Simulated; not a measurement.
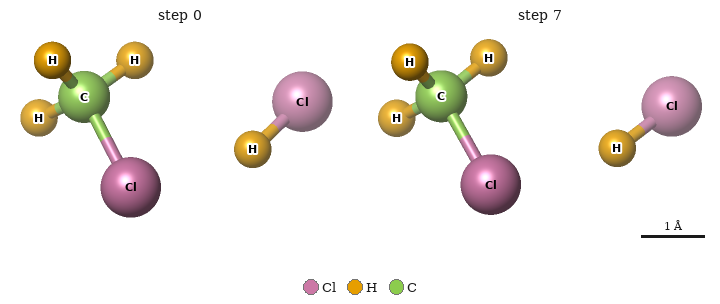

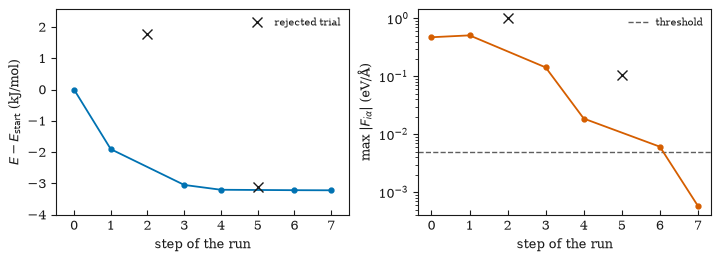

First and last geometry of a relaxation of CH4Cl2, with the history of the run. A ball-and-stick model, seen at a tilt.

The calculation used RKS PBE0-D4/def2-TZVP.

Input
```yaml
crystal:
  periodic: [false, false, false]
  atoms:
    - {symbol: Cl, position_ang: [-0.442639, 0.548073, -2.599185]}
    - {symbol: H, position_ang: [0.153962, -0.344195, -1.841128]}
    - {symbol: C, position_ang: [-0.014684, 0.072590, 0.962612]}
    - {symbol: Cl, position_ang: [0.843264, -1.262686, 0.111379]}
    - {symbol: H, position_ang: [-0.868836, -0.355502, 1.516991]}
    - {symbol: H, position_ang: [-0.365753, 0.783914, 0.192907]}
    - {symbol: H, position_ang: [0.694586, 0.557806, 1.656424]}
basis:
  gaussian: {orbitals: def2-TZVP}
hamiltonian: {xc: pbe0, dispersion: d4}
relax: {f_tol: 0.005, max_steps: 200}
```

Q: What do the curves and the structures tell?

A: It converged. The atom that moves furthest after the best rigid fit is Cl1 (0.17 Å). By element the largest moves are Cl 0.17 Å, H 0.11 Å, C 0.05 Å. Among the contacts that change: Cl1–H2 1.314 → 1.292 Å, C3–Cl4 1.801 → 1.779 Å, C3–H5 1.105 → 1.087 Å, C3–H6 1.105 → 1.088 Å. Over 5 accepted moves (7 points after the start) the energy falls by 3.22 kJ/mol. The largest force component goes from 0.47 to 0.00058 eV/Å. The line search rejected the trial steps at points 2, 5 of the run.

| step | E − E(0), kJ/mol | largest force component, eV/Å | note |
| --- | --- | --- | --- |
| 0 | 0.00 | 0.4744 |  |
| 1 | -1.91 | 0.5111 |  |
| 2 | 1.78 | 1.0140 | rejected |
| 3 | -3.05 | 0.1429 |  |
| 4 | -3.20 | 0.0187 |  |
| 5 | -3.10 | 0.1071 | rejected |
| 6 | -3.22 | 0.0061 |  |
| 7 | -3.22 | 0.0006 |  |

Limits of the set-up: the start holds two separate molecules, 2.3 Å apart at their closest, whose relative position is a soft coordinate.

Cost: the PBE0-D4/def2-TZVP relaxation behind this (7 atoms in its input) took 9 s of wall time on 2 threads (processor not recorded). The program was a development build.
